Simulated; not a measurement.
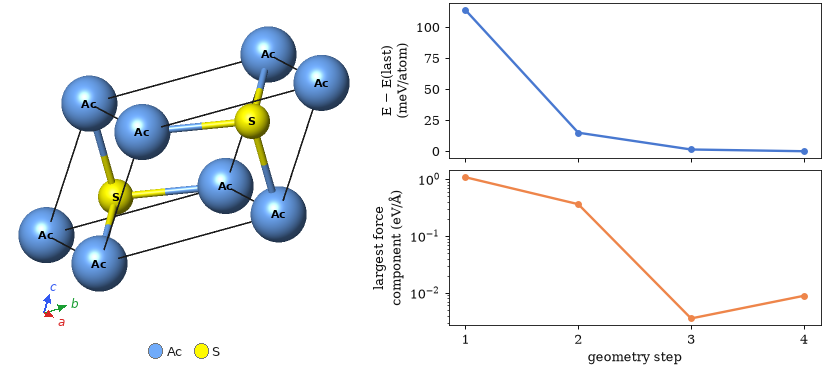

Beside the plot: the structure at the start.

History of a geometry optimisation. The run: AcS2 (R-3m, 3 atoms in the cell), by DFT PBE, scalar-relativistic, plane waves, PAW; cutoff 600 eV, 6×6×6 k-mesh, Gaussian smearing of 0.05 eV. The volume is held, while cell shape and atoms may move. A closing SCF on a freshly chosen basis isn't drawn.

The optimisation met its thresholds at geometry 4, counting the start as the first. The energy fell by about 110 meV/atom from the first step to the last. The largest force component goes from about 1.1 eV/Å at the start to 9 × 10⁻³ eV/Å at the end. The cell changes shape at fixed volume (not drawn): a, b and c change by −3 %, −3 % and −3 %.

Run time: the PBE fixed-volume relaxation behind this (3 atoms in its input) needed 52 s (wall time) on 2 threads (processor not recorded). The program was a development build.
